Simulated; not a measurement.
# STM images of Au(322)

Constant-current images of Au(322), simulated with PBE, 20 × 6 k-points in the plane, at a sample bias of −2 V and +2 V. Heights count from the topmost atom.

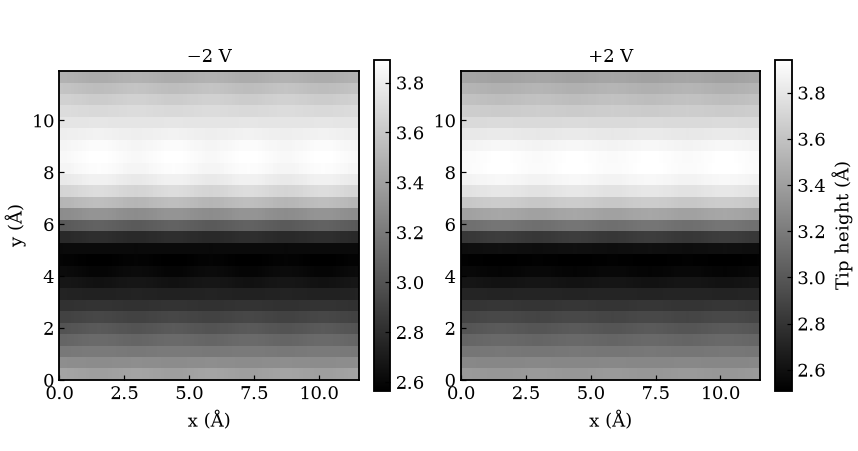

At −2 V, where electrons tunnel out of filled states of the sample, the tip stands highest along rows of Au atoms, the edges of this face's steps, and its height varies by 1.33 Å. At +2 V, where electrons tunnel into empty states of the sample, the tip stands highest along rows of Au atoms, the edges of this face's steps, and its height varies by 1.44 Å. Both polarities show the maximum at the same kind of site. The images rest on the density of states at the tip's centre (Tersoff–Hamann), without a real tip's shape or forces.

The run (SCF and DOS, PBE, Au, 19 atoms, k-mesh 20×6×1, cutoff 420 eV) took 3.8 min on 4 threads of Intel Xeon Platinum 8559C (Emerald Rapids), shared host.
